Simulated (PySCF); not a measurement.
## Run report: C₇H₃F₃O₃, NMR shielding calculation

C₇H₃F₃O₃, SMILES O=Cc1cc(=O)cc(C(F)(F)F)o1, computed with GIAO OPBE/pcSseg-1 NMR shielding, non-relativistic, IEF-PCM dimethylsulfoxide (PySCF 2.14.0).

The geometry comes from this level: GFN1-xTB. Figures and captions count atoms from 1; the log counts them from 0 in places.

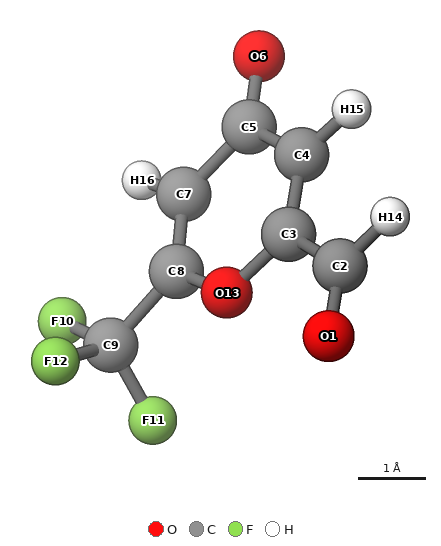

*The structure (ball-and-stick view, seen at a tilt; atoms are numbered from 1 in the order of the input).*

Bond lengths as drawn: C–C 1.34 to 1.52 Å, C–F 1.33 Å, C–H 1.08 to 1.11 Å and C–O 1.19 to 1.35 Å.

Input file:
```
{"job": {"xc": "OPBE", "basis": "pcSseg-1", "solvent": "dimethylsulfoxide", "scf": {"conv": 1e-06}, "kind": "nmr", "pop": false}, "charge": 0, "multiplicity": 1}
O      2.516193    -2.200992     0.595841
C      2.547759    -1.039489     0.322952
C      1.330985    -0.198972     0.087452
C      1.371454     1.114979    -0.220639
C      0.145479     1.895703    -0.442192
O      0.142912     3.072465    -0.719259
C     -1.071880     1.086609    -0.289315
C     -0.994901    -0.217687     0.020035
C     -2.199346    -1.135195     0.198506
F     -3.326363    -0.448964     0.002705
F     -2.172531    -2.140414    -0.672511
F     -2.237067    -1.647813     1.425535
O      0.164332    -0.868777     0.209132
H      3.486961    -0.460782     0.215344
H      2.318941     1.630898    -0.312903
H     -2.030526     1.567377    -0.432094
```

The first line tells a small driver script what to run in PySCF; the rest is the geometry in Å.

Machine: 1 CPU thread, shared host.

Run as:
```bash
OMP_NUM_THREADS=1 python <driver script> task.json out
```

Log:
```
final grid: 163008 points
cycle   1  E = -792.8989673876  dE =  2.553e+00  |g| = 1.433e+00  |ddm| = 4.148e+00
cycle   2  E = -789.1590125030  dE =  3.740e+00  |g| = 3.776e+00  |ddm| = 5.401e+00
cycle   3  E = -792.9625962489  dE = -3.804e+00  |g| = 1.157e+00  |ddm| = 4.901e+00
cycle   4  E = -793.2579991146  dE = -2.954e-01  |g| = 2.420e-01  |ddm| = 9.684e-01
cycle   5  E = -793.2480722613  dE =  9.927e-03  |g| = 3.273e-01  |ddm| = 4.023e-01
cycle   6  E = -793.2716781822  dE = -2.361e-02  |g| = 6.151e-02  |ddm| = 2.965e-01
cycle   7  E = -793.2723975512  dE = -7.194e-04  |g| = 2.315e-02  |ddm| = 7.862e-02
cycle   8  E = -793.2725140953  dE = -1.165e-04  |g| = 9.907e-03  |ddm| = 2.439e-02
cycle   9  E = -793.2725359793  dE = -2.188e-05  |g| = 2.177e-03  |ddm| = 8.478e-03
cycle  10  E = -793.2725364203  dE = -4.411e-07  |g| = 1.713e-03  |ddm| = 3.122e-03
cycle  11  E = -793.2725369921  dE = -5.718e-07  |g| = 4.336e-04  |ddm| = 1.879e-03
converged SCF energy = -793.2725369921

GIAO shielding tensors (ppm)
atom      isotropic    diamagn.    paramagn.     s11        s22        s33       span
  0 O     -301.751     397.821    -699.572   -936.143   -358.542    389.431   1325.573
  1 C        1.753     243.646    -241.893    -73.679     -5.062     84.000    157.679
  2 C       33.177     253.645    -220.468    -57.078     51.410    105.197    162.275
  3 C       58.073     255.801    -197.728    -23.812     45.582    152.448    176.260
  4 C       16.765     245.619    -228.854    -56.953     -6.490    113.738    170.690
  5 O     -195.238     399.493    -594.731   -715.960   -226.047    356.292   1072.252
  6 C       67.081     254.772    -187.692    -13.677     59.805    155.114    168.791
  7 C       34.981     256.069    -221.088    -55.236     57.779    102.400    157.637
  8 C       61.230     243.871    -182.642     46.087     67.332     70.271     24.184
  9 F      258.057     470.630    -212.573    185.995    248.779    339.398    153.403
 10 F      249.649     471.285    -221.636    181.167    246.981    320.800    139.633
 11 F      249.679     471.285    -221.607    181.199    247.018    320.820    139.622
 12 O      112.373     402.900    -290.527    -42.153     39.310    339.962    382.116
 13 H       21.571      25.967      -4.397     19.458     21.388     23.867      4.409
 14 H       24.430      32.103      -7.673     23.038     23.356     26.896      3.859
 15 H       24.427      32.288      -7.861     21.913     22.126     29.240      7.327
```

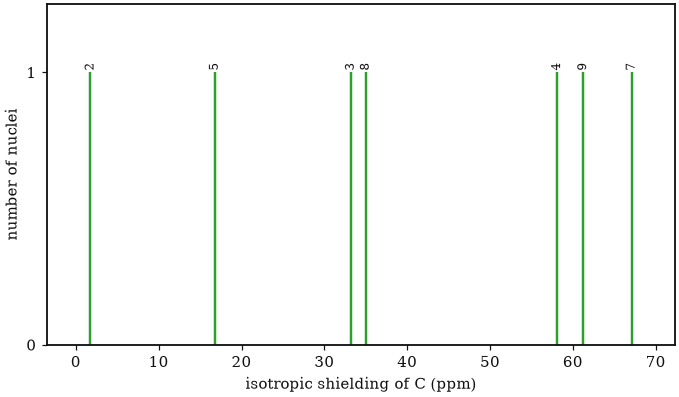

*Isotropic shieldings of the carbon nuclei in this fixed geometry, labelled by atom number; shielding grows to the right, so chemical shift grows to the left.*

The least shielded is C2 (1.8 ppm), the most shielded C7 (67.1 ppm).

Summary:

- outcome: converged
- total energy: −793.272537 hartree
- HOMO: −6.09 eV
- LUMO: −3.52 eV
- dipole moment: 1.26 D
- isotropic shielding, O: −301.8 to 112.4 ppm
- isotropic shielding, C: 1.8 to 67.1 ppm
- isotropic shielding, F: 249.6 to 258.1 ppm
- isotropic shielding, H: 21.6 to 24.4 ppm
- wall time: 33 s
- peak memory: 1.2 GiB

Hardware: one thread of Intel Xeon Platinum 8581C. The machine was shared with other jobs.
